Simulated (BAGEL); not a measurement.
**doublet C2H7B− at 3 levels**

Aim: a comparison of 3 runs (ROHF/6-31G*, ROHF/6-311+G**, UHF/6-311+G**) of doublet C2H7B−. 

The results are computed with BAGEL 1.2.2.

## Step 1: The system as given

The species is C2H7B− (10 atoms), meant as a doublet with charge -1. As SMILES of the parent species, `[H]B([H])CC`. The coordinates come from a GFN2-xTB relaxation. This is one conformer, not always the lowest. That shape belongs to the parent species and isn't relaxed for this state.

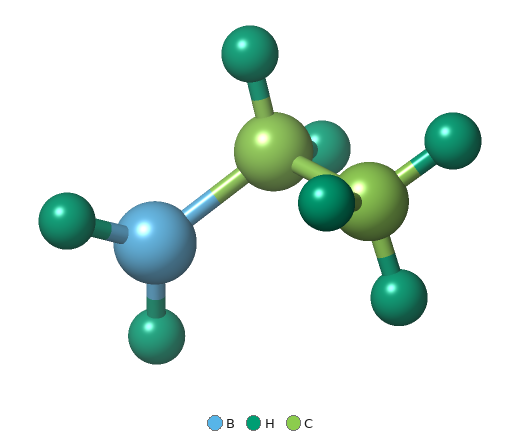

The structure, seen from a chosen angle (boron blue, hydrogen teal, carbon green).

## Step 2: A single-point energy at ROHF/6-31G(d) (density fitting with qzvpp-jkfit, spherical functions) (run 1)

The input, input.json:

```json
{ "bagel" : [

{
  "title" : "molecule",
  "basis" : "6-31gs.json",
  "df_basis" : "qzvpp-jkfit",
  "angstrom" : "true",
  "geometry" : [
    { "atom" : "B", "xyz" : [       0.618890,       1.165580,       0.551600 ] },
    { "atom" : "H", "xyz" : [       1.788030,       1.159240,       0.515370 ] },
    { "atom" : "H", "xyz" : [       0.047570,       2.183780,       0.484540 ] },
    { "atom" : "C", "xyz" : [      -0.174350,      -0.193390,       0.610760 ] },
    { "atom" : "C", "xyz" : [      -0.334140,      -0.718690,      -0.829460 ] },
    { "atom" : "H", "xyz" : [      -1.172780,      -0.090260,       1.039920 ] },
    { "atom" : "H", "xyz" : [       0.349070,      -0.960890,       1.184490 ] },
    { "atom" : "H", "xyz" : [      -0.877930,      -1.661160,      -0.831080 ] },
    { "atom" : "H", "xyz" : [      -0.883130,      -0.003590,      -1.438210 ] },
    { "atom" : "H", "xyz" : [       0.638770,      -0.880620,      -1.287920 ] }
  ]
},

{
  "title" : "rohf",
  "charge" : -1,
  "nopen" : 1
},

{
  "title" : "print",
  "file" : "orbitals.molden",
  "orbitals" : "true"
}

]}
```

The basis set 6-31G* is read from a file made from the Basis Set Exchange's data (not shown).

On the command line:

```
$ BAGEL_NUM_THREADS=1 BAGEL input.json > input.out
```

What it wrote:

```text
* using 1 threads per process

  ===============================================================
  ===============================================================

  *** Geometry ***

  { "atom" : "B", "xyz" : [      1.169533,      2.202627,      1.042373 ] },
  { "atom" : "H", "xyz" : [      3.378887,      2.190646,      0.973908 ] },
  { "atom" : "H", "xyz" : [      0.089894,      4.126746,      0.915648 ] },
  { "atom" : "C", "xyz" : [     -0.329474,     -0.365454,      1.154169 ] },
  { "atom" : "C", "xyz" : [     -0.631433,     -1.358127,     -1.567452 ] },
  { "atom" : "H", "xyz" : [     -2.216233,     -0.170567,      1.965164 ] },
  { "atom" : "H", "xyz" : [      0.659647,     -1.815819,      2.238362 ] },
  { "atom" : "H", "xyz" : [     -1.659047,     -3.139137,     -1.570514 ] },
  { "atom" : "H", "xyz" : [     -1.668874,     -0.006784,     -2.717823 ] },
  { "atom" : "H", "xyz" : [      1.207100,     -1.664131,     -2.433816 ] },

  Number of auxiliary basis functions:      351

  Since a DF basis is specified, we compute 2- and 3-index integrals:
    o Being stored without compression. Storage requirement is 0.009 GB

  Number of basis functions:       56
  Number of electrons      :       24

    * METHOD: MOLECULE                             0.11

  *** Open-shell HF ***

  === Nuclear Repulsion ===
    69.1756585149

      * DIIS with orbital gradients will be used.

  === ROHF iteration (6-31gs.json) ===
      0       -104.24223829          0.04583779           0.03
      1       -104.36898952          0.01777872           0.03
      2       -104.38712949          0.00841250           0.03
      3       -104.39136090          0.00120742           0.03
      4       -104.39156908          0.00024310           0.03
      5       -104.39159670          0.00009702           0.03
      6       -104.39160129          0.00002791           0.03
      7       -104.39160298          0.00001316           0.03
      8       -104.39160321          0.00000524           0.03
      9       -104.39160333          0.00000220           0.03
     10       -104.39160334          0.00000067           0.03
     11       -104.39160336          0.00000027           0.03
     12       -104.39160336          0.00000012           0.03
     13       -104.39160336          0.00000004           0.03
     14       -104.39160336          0.00000002           0.03
     15       -104.39160336          0.00000001           0.03
    * SCF iteration converged.

    * S^2 (ROHF) is 0.7500

    * Permanent dipole moment:
           (    0.950548,     1.765990,     0.738128) a.u.

    * METHOD: ROHF                                 0.53

    * METHOD: PRINT                                0.01

  ===============================================================
```

Run time: 0.76 s. Hardware: 1 thread of Arm Neoverse V1, shared host; peak memory 0.082 GiB.

## Step 3: A single-point energy at ROHF/6-311+G(d,p) (density fitting with qzvpp-jkfit) (run 2)

The input, calc.json:

```json
{ "bagel" : [

{
  "title" : "molecule",
  "basis" : "6-311+gss.json",
  "df_basis" : "qzvpp-jkfit",
  "angstrom" : true,
  "geometry" : [
    { "atom" : "B", "xyz" : [    0.618890,    1.165580,    0.551600 ] },
    { "atom" : "H", "xyz" : [    1.788030,    1.159240,    0.515370 ] },
    { "atom" : "H", "xyz" : [    0.047570,    2.183780,    0.484540 ] },
    { "atom" : "C", "xyz" : [   -0.174350,   -0.193390,    0.610760 ] },
    { "atom" : "C", "xyz" : [   -0.334140,   -0.718690,   -0.829460 ] },
    { "atom" : "H", "xyz" : [   -1.172780,   -0.090260,    1.039920 ] },
    { "atom" : "H", "xyz" : [    0.349070,   -0.960890,    1.184490 ] },
    { "atom" : "H", "xyz" : [   -0.877930,   -1.661160,   -0.831080 ] },
    { "atom" : "H", "xyz" : [   -0.883130,   -0.003590,   -1.438210 ] },
    { "atom" : "H", "xyz" : [    0.638770,   -0.880620,   -1.287920 ] }
  ]
},
{
  "title" : "rohf",
  "charge" : -1,
  "nopen" : 1
},
{
  "title" : "print",
  "file" : "orbitals.molden",
  "orbitals" : true
}

]}
```

The basis set 6-311+G** is read from a file made from the Basis Set Exchange's data (not shown).

On the command line:

```
$ BAGEL_NUM_THREADS=1 BAGEL calc.json > calc.out
```

What it wrote:

```text
* using 1 threads per process

  ===============================================================
  ===============================================================

  *** Geometry ***

  { "atom" : "B", "xyz" : [      1.169533,      2.202627,      1.042373 ] },
  { "atom" : "H", "xyz" : [      3.378887,      2.190646,      0.973908 ] },
  { "atom" : "H", "xyz" : [      0.089894,      4.126746,      0.915648 ] },
  { "atom" : "C", "xyz" : [     -0.329474,     -0.365454,      1.154169 ] },
  { "atom" : "C", "xyz" : [     -0.631433,     -1.358127,     -1.567452 ] },
  { "atom" : "H", "xyz" : [     -2.216233,     -0.170567,      1.965164 ] },
  { "atom" : "H", "xyz" : [      0.659647,     -1.815819,      2.238362 ] },
  { "atom" : "H", "xyz" : [     -1.659047,     -3.139137,     -1.570514 ] },
  { "atom" : "H", "xyz" : [     -1.668874,     -0.006784,     -2.717823 ] },
  { "atom" : "H", "xyz" : [      1.207100,     -1.664131,     -2.433816 ] },

  Number of auxiliary basis functions:      351

  Since a DF basis is specified, we compute 2- and 3-index integrals:
    o Being stored without compression. Storage requirement is 0.033 GB

  Number of basis functions:      108
  Number of electrons      :       24

    * METHOD: MOLECULE                             0.16

  *** Open-shell HF ***

  === Nuclear Repulsion ===
    69.1756585149

      * DIIS with orbital gradients will be used.

  === ROHF iteration (6-311+gss.json) ===
      0       -104.11784148          0.05755238           0.07
      1       -104.34070474          0.03599408           0.07
      2       -104.41574280          0.02022230           0.07
      3       -104.44956284          0.00158148           0.07
      4       -104.45119276          0.00065068           0.07
      5       -104.45170460          0.00044992           0.07
      6       -104.45209523          0.00029607           0.07
      7       -104.45237705          0.00017954           0.07
      8       -104.45250150          0.00008719           0.07
      9       -104.45251301          0.00005741           0.07
     10       -104.45252680          0.00004527           0.08
     11       -104.45253199          0.00002879           0.08
     12       -104.45253357          0.00001829           0.08
     13       -104.45253522          0.00001216           0.08
     14       -104.45253612          0.00000498           0.08
     15       -104.45253683          0.00000174           0.08
     16       -104.45253697          0.00000082           0.08
     17       -104.45253700          0.00000053           0.08
     18       -104.45253699          0.00000037           0.07
     19       -104.45253699          0.00000019           0.07
     20       -104.45253699          0.00000009           0.07
     21       -104.45253699          0.00000005           0.07
     22       -104.45253699          0.00000003           0.07
     23       -104.45253699          0.00000002           0.07
     24       -104.45253699          0.00000001           0.07
     25       -104.45253699          0.00000001           0.07
    * SCF iteration converged.

    * S^2 (ROHF) is 0.7500

    * Permanent dipole moment:
           (    1.275017,     2.402979,     1.319642) a.u.

    * METHOD: ROHF                                 2.05

    * METHOD: PRINT                                0.03

  ===============================================================
```

Run time: 2.4 s. Hardware: 1 thread of Arm Neoverse V1, shared host; peak memory 0.1 GiB.

## Step 4: The energy at UHF/6-311+G(d,p) (density fitting with qzvpp-jkfit) (run 3)

The input, hf.json:

```json
{ "bagel" : [

{
  "title" : "molecule",
  "basis" : "6-311+gss.json",
  "df_basis" : "qzvpp-jkfit",
  "angstrom" : true,
  "geometry" : [
    { "atom" : "B", "xyz" : [       0.618890,       1.165580,       0.551600 ] },
    { "atom" : "H", "xyz" : [       1.788030,       1.159240,       0.515370 ] },
    { "atom" : "H", "xyz" : [       0.047570,       2.183780,       0.484540 ] },
    { "atom" : "C", "xyz" : [      -0.174350,      -0.193390,       0.610760 ] },
    { "atom" : "C", "xyz" : [      -0.334140,      -0.718690,      -0.829460 ] },
    { "atom" : "H", "xyz" : [      -1.172780,      -0.090260,       1.039920 ] },
    { "atom" : "H", "xyz" : [       0.349070,      -0.960890,       1.184490 ] },
    { "atom" : "H", "xyz" : [      -0.877930,      -1.661160,      -0.831080 ] },
    { "atom" : "H", "xyz" : [      -0.883130,      -0.003590,      -1.438210 ] },
    { "atom" : "H", "xyz" : [       0.638770,      -0.880620,      -1.287920 ] }
  ]
},

{ "title" : "uhf", "charge" : -1, "nopen" : 1 },

{ "title" : "print", "file" : "orbitals.molden", "orbitals" : true }

]}
```

The basis set 6-311+G** is read from a file made from the Basis Set Exchange's data (not shown).

On the command line:

```
$ BAGEL_NUM_THREADS=1 BAGEL hf.json > hf.out
```

What it wrote:

```text
* using 1 threads per process

  ===============================================================
  ===============================================================

  *** Geometry ***

  { "atom" : "B", "xyz" : [      1.169533,      2.202627,      1.042373 ] },
  { "atom" : "H", "xyz" : [      3.378887,      2.190646,      0.973908 ] },
  { "atom" : "H", "xyz" : [      0.089894,      4.126746,      0.915648 ] },
  { "atom" : "C", "xyz" : [     -0.329474,     -0.365454,      1.154169 ] },
  { "atom" : "C", "xyz" : [     -0.631433,     -1.358127,     -1.567452 ] },
  { "atom" : "H", "xyz" : [     -2.216233,     -0.170567,      1.965164 ] },
  { "atom" : "H", "xyz" : [      0.659647,     -1.815819,      2.238362 ] },
  { "atom" : "H", "xyz" : [     -1.659047,     -3.139137,     -1.570514 ] },
  { "atom" : "H", "xyz" : [     -1.668874,     -0.006784,     -2.717823 ] },
  { "atom" : "H", "xyz" : [      1.207100,     -1.664131,     -2.433816 ] },

  Number of auxiliary basis functions:      351

  Since a DF basis is specified, we compute 2- and 3-index integrals:
    o Being stored without compression. Storage requirement is 0.033 GB

  Number of basis functions:      108
  Number of electrons      :       24

    * METHOD: MOLECULE                             0.17

  *** Open-shell HF ***

  === Nuclear Repulsion ===
    69.1756585149

      * DIIS with orbital gradients will be used.

  === UHF iteration (6-311+gss.json) ===
      0       -104.11784148          0.05755238           0.07
      1       -104.34193464          0.03598828           0.07
      2       -104.41735854          0.02032517           0.07
      3       -104.45111263          0.00153490           0.07
      4       -104.45262989          0.00057388           0.07
      5       -104.45302715          0.00037360           0.07
      6       -104.45330782          0.00024641           0.07
      7       -104.45351982          0.00015970           0.07
      8       -104.45362846          0.00007363           0.07
      9       -104.45364868          0.00004573           0.08
     10       -104.45365938          0.00002570           0.07
     11       -104.45366222          0.00001481           0.08
     12       -104.45366266          0.00000968           0.08
     13       -104.45366302          0.00000732           0.08
     14       -104.45366336          0.00000330           0.08
     15       -104.45366344          0.00000163           0.08
     16       -104.45366346          0.00000120           0.08
     17       -104.45366348          0.00000078           0.08
     18       -104.45366348          0.00000029           0.07
     19       -104.45366348          0.00000011           0.07
     20       -104.45366348          0.00000006           0.08
     21       -104.45366348          0.00000004           0.07
     22       -104.45366348          0.00000003           0.07
     23       -104.45366348          0.00000002           0.07
     24       -104.45366348          0.00000001           0.07
     25       -104.45366348          0.00000001           0.07
    * SCF iteration converged.

    * S^2 (UHF) is 0.7544

    * Permanent dipole moment:
           (    1.244937,     2.340215,     1.178822) a.u.

    * METHOD: UHF                                  2.08

    * METHOD: PRINT                                0.03

  ===============================================================
```

Run time: 2.4 s. Hardware: 1 thread of Arm Neoverse V1, shared host; peak memory 0.1 GiB.

## Step 5: All runs side by side

```
run                                                                level  energy (Eh)   ⟨S²⟩  wall time
  1  ROHF/6-31G* (density fitting with qzvpp-jkfit, spherical functions)  -104.391603  0.750     0.76 s
  2                    ROHF/6-311+G** (density fitting with qzvpp-jkfit)  -104.452537  0.750      2.4 s
  3                     UHF/6-311+G** (density fitting with qzvpp-jkfit)  -104.453663  0.754      2.4 s
```

## Step 6: Results

| quantity | value |
| --- | --- |
| run 3: total energy | -104.45366 Eh |
| run 3: ⟨S²⟩ | 0.754 |

**Reading.** Over the runs the total energy spans 1.689 eV. All runs together took 5.5 s, the longest 2.4 s.
